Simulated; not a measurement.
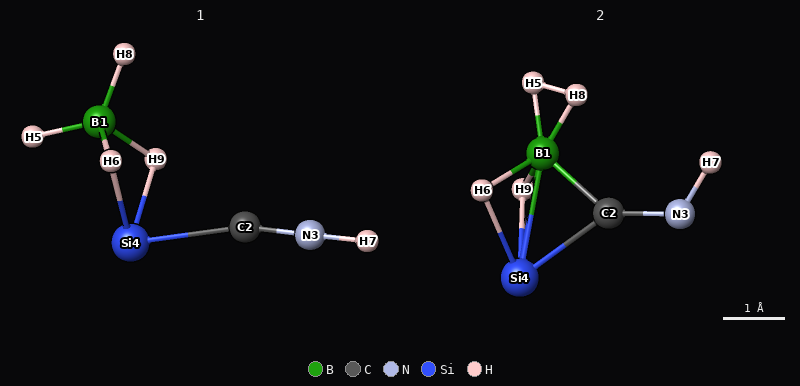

Two geometries of CH5BNSi (charge +1), drawn at one scale. One is the start of a relaxation, the other its converged end. The picture is a ball-and-stick view, seen at a tilt.

These are results of an electronic-structure code, RKS PBE-D4/def2-SVP, not measurements. (force threshold 0.03 eV/Å; at most 250 steps)

**Which of the two is the end point?**

Structure 1 is the relaxed one. H5 moves most after the best rigid fit: 2.00 Å. Largest moves by element: H 2.00 Å, B 0.93 Å, C 0.69 Å, N 0.64 Å, Si 0.61 Å. Some distances before and after: B1–C2 1.534 → 3.121 Å, H5–H8 0.811 → 2.138 Å, C2–Si4 1.915 → 2.060 Å, C2–N3 1.274 → 1.166 Å. Bonds break: B1–C2 (1.53 → 3.12 Å). Among the angles between lasting bonds that change: H5–B1–H8 40.6° → 123.6°, Si4–B1–H5 160.5° → 93.4°, C2–N3–H7 121.8° → 179.2°. The energy falls by 69.0 kcal/mol in 19 geometry steps. The largest force component goes from 4.1 to 0.029 eV/Å. The run took 26 s on 2 threads of Arm Neoverse V2 (shared host).
